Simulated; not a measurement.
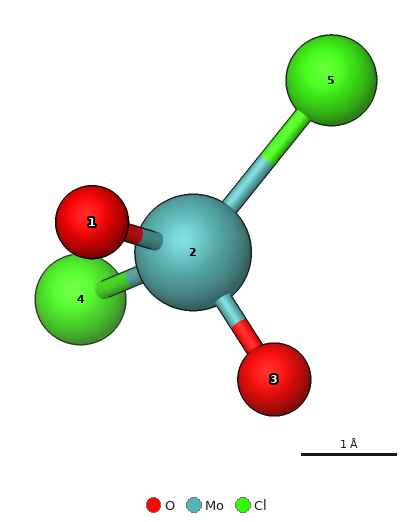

Figure 1. The structure as given in the input (ball-and-stick view, seen at a tilt; atoms are numbered from 1 in the order of the input). Sticks mark near contacts. Bond lengths as drawn: Cl–Mo 2.34 Å and Mo–O 1.66 Å.

# Frequency calculation of MoCl2O2

System: MoCl2O2.
Method: HF/3-21G, RHF.

The geometry was optimised with HF/3-21G. Figures and captions count atoms from 1; the log counts them from 0 in places.

### The input
```yaml
crystal:
  periodic: [false, false, false]
  atoms:
    - {symbol: O, position_ang: [0.184510, -0.215082, 1.712962]}
    - {symbol: Mo, position_ang: [0.075046, -0.068571, 0.061482]}
    - {symbol: O, position_ang: [1.239386, -1.086300, -0.546280]}
    - {symbol: Cl, position_ang: [-2.040956, -0.766853, -0.657258]}
    - {symbol: Cl, position_ang: [0.542025, 2.136807, -0.570905]}
basis:
  gaussian: {orbitals: 3-21G.json}
total_charge: 0
hamiltonian: {xc: hf}
phonons: {temperatures: {t_min: 298.15, t_max: 298.15, t_step: 1}}
```

Hardware: 1 thread of Arm Neoverse V1, 24 GiB of memory available, shared host.

Run as:
```bash
dft run job.yaml --threads 1 --pin off --max-ram 3480MiB --events-out events.jsonl --progress --plain --runs-dir runs
```

### What the program printed
```
Functional definition: HF
  name "HF"
  exchange = exact_x
  correlation = 0
1024 factors; integrals over basis functions are off by at most 1.3e-4 eV
mean field evaluation 1: about -136595.0138 eV, gradient 7.5e1 eV
mean field evaluation 2: about -136595.1098 eV, gradient 7.5e1 eV
mean field evaluation 4: about -136607.9645 eV, gradient 1.2e1 eV
mean field evaluation 8: about -136608.2542 eV, gradient 4.0e-1 eV
mean field evaluation 16: about -136594.7556 eV, gradient 2.7e1 eV
mean field -136608.25697942 eV, -5020.2608475913 hartree, gradient 2.6e-5 eV, S^2 0.000000; 1 other end points of the search recorded, 0 dependent functions left out
the calculation of the forces begins
reference -136608.25697942 eV, -5020.2608475913 hartree; 46, 46 occupied and 37, 37 virtual orbitals, 1024 factors
these checks for a lower state are left out or cut short: stability, starts, cluster_reference, orbital_swaps, neighbouring_geometries, increment
1024 factors; integrals over basis functions are off by at most 1.3e-4 eV
mean field evaluation 32: about -136608.2570 eV, gradient 2.9e-6 eV
mean field -136608.25696883 eV, -5020.2608472020 hartree, gradient 3.1e-6 eV, S^2 0.000000; 0 other end points of the search recorded, 0 dependent functions left out
[... from here on the field's lines of each further geometry are left out, up to the last ...]
the calculation of the forces begins
reference -136608.25697298 eV, -5020.2608473548 hartree; 46, 46 occupied and 37, 37 virtual orbitals, 1024 factors
these checks for a lower state are left out or cut short: stability, starts, cluster_reference, orbital_swaps, neighbouring_geometries, increment
1024 factors; integrals over basis functions are off by at most 1.3e-4 eV
mean field evaluation 224: about -136608.1154 eV, gradient 6.2e-1 eV
mean field -136608.25697302 eV, -5020.2608473561 hartree, gradient 3.2e-6 eV, S^2 0.000000; 0 other end points of the search recorded, 0 dependent functions left out
the calculation of the forces begins
reference -136608.25697302 eV, -5020.2608473561 hartree; 46, 46 occupied and 37, 37 virtual orbitals, 1024 factors
Total energy: -136608.25697942 eV, -5020.2608475913 hartree
Atom 0 at     0.184510    -0.215082     1.712962 Å, force     0.000387    -0.000319     0.000896 eV/Å
Atom 1 at     0.075046    -0.068571     0.061482 Å, force    -0.001166     0.000962    -0.000924 eV/Å
Atom 2 at     1.239386    -1.086300    -0.546280 Å, force     0.000817    -0.000611     0.000034 eV/Å
Atom 3 at    -2.040956    -0.766853    -0.657258 Å, force    -0.000008     0.000073    -0.000013 eV/Å
Atom 4 at     0.542025     2.136807    -0.570905 Å, force    -0.000030    -0.000105     0.000007 eV/Å
Dipole moment:     0.077643    -0.070944     0.063610 e Å
Vibrations: 108.99 168.18 209.78 231.57 352.48 424.68 431.87 1123.50 1177.31 cm⁻¹, zero-point energy 0.262124 eV
```

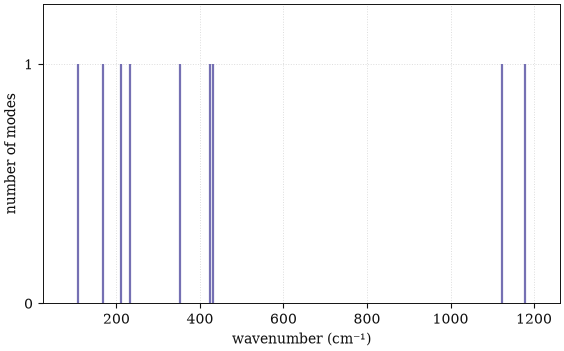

Figure 2. Harmonic vibrational wavenumbers from the force constants; neighbouring modes closer than 5 cm⁻¹ are counted in one stick. 9 modes from 109 to 1177 cm⁻¹, none imaginary.

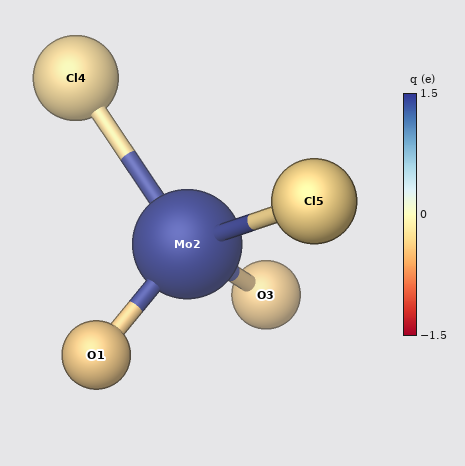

Figure 3. Mulliken charges, as the colour of each atom (ball-and-stick view, seen at a tilt; atoms are numbered from 1 in the order of the input). By element: O −0.41, Mo +1.46 and Cl −0.32 e.

### Key numbers

```tsv
quantity	value
outcome	converged
total energy	−5020.260848 hartree
basis functions	83
largest force	0.002 eV/Å
zero-point energy	0.009633 hartree
dipole moment	0.59 D
wavenumbers, lowest and highest	109 and 1177 cm⁻¹
wall time	81 s
peak memory	0.23 GiB
```
